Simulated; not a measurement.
# Na2WAu3: a trial structure relaxed

The task: take a trial cell of Na2WAu3 to zero force and stress.

Computed with an electronic-structure code (DFT PBE, scalar-relativistic, plane waves, PAW, unless a step's input says otherwise).

### 1 The structure to begin with

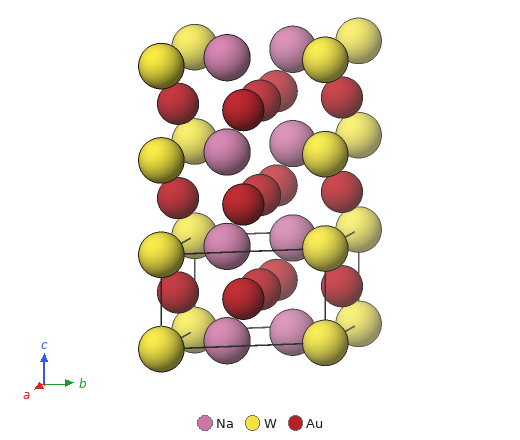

The starting structure, seen slightly off an axis (sodium pink, tungsten yellow, gold red). 1×1×3 cells are drawn. Atoms on the faces are drawn again on the opposite ones.

Structure file:

```
Na W Au
1.0
     6.22435    0.00000    0.00000
    -3.11218    5.39045    0.00000
     0.00000    0.00000    3.40952
Na W Au
2 1 3
Direct
  0.33333 0.66667 0.00000
  0.66667 0.33333 0.00000
  0.00000 0.00000 0.00000
  0.50000 0.00000 0.50000
  0.50000 0.50000 0.50000
  0.00000 0.50000 0.50000
```

The cell is invented: species swapped into a database cell of TbB2Ru3 (P6/mmm, No. 191), with W on the Tb sites, Na on the B sites and Au on the Ru sites. The dimensions are guesses.

### 2 Probe: one point on a coarse mesh

File input.yaml:

```yaml
crystal:
  lattice:
    - [6.22435015, 0.0, 0.0]
    - [-3.11217508, 5.39044535, 0.0]
    - [0.0, 0.0, 3.4095165]
  atoms:
    - { symbol: Na, position: [0.33333333, 0.66666667, 0.0] }
    - { symbol: Na, position: [0.66666667, 0.33333333, 0.0] }
    - { symbol: W, position: [0.0, 0.0, 0.0] }
    - { symbol: Au, position: [0.5, 0.0, 0.5] }
    - { symbol: Au, position: [0.5, 0.5, 0.5] }
    - { symbol: Au, position: [0.0, 0.5, 0.5] }
basis:
  ecutwfc: 420
kpoints:
  mp_grid: { grid: [3, 3, 6] }
hamiltonian:
  xc: pbe
scf:
  occupations: { method: gaussian, width: 0.1 }
  lower_state_search: "off"
output:
  forces: true
  stress: true
  eigenvalues: true
```

Run with:

```bash
> dft run input.yaml --threads 1 --pin off --max-ram 2048MiB --backend cpu --events-out ev --progress --plain --runs-dir out
```

Standard output (excerpt; [...] marks lines left out):

```text
[...]
SCF converged after 7 iterations
Free energy (F): -52797.483734 eV
[...]
E sigma→0 (E₀):  -52797.467699 eV
Entropy (-TS):   -0.032069 eV (-5.345 meV/atom)
Fermi energy:    13.230207 eV
[...]
--- Forces (eV/Å), atoms counted from 1 ---
  atom   1  Na    -0.00000000    -0.00000000     0.00000000
  atom   2  Na     0.00000000     0.00000000     0.00000000
  atom   3  W      0.00000000     0.00000000     0.00000000
  atom   4  Au     0.00000000     0.00000000     0.00000000
  atom   5  Au     0.00000000    -0.00000000     0.00000000
  atom   6  Au     0.00000000    -0.00000000     0.00000000
[...]
--- Stress (GPa, compression-positive) ---
        1.907538       0.000000       0.000000
       -0.000000       1.907538       0.000000
        0.000000       0.000000      14.054685
  P = ⅓ Tr σ = 5.9566 GPa (59.566 kbar)
--- Band table (eV; the first three rows and the last of 12) ---
[...]
```

It took 3.9 s on 1 thread of Arm Neoverse V2, shared host; peak memory 0.39 GiB.

The probe gives pressure 6.0 GPa, largest force 0.00 eV/Å, gap on this mesh none (metal). A cheap, loose relaxation comes first.

(Continued in part 2 of 4.)
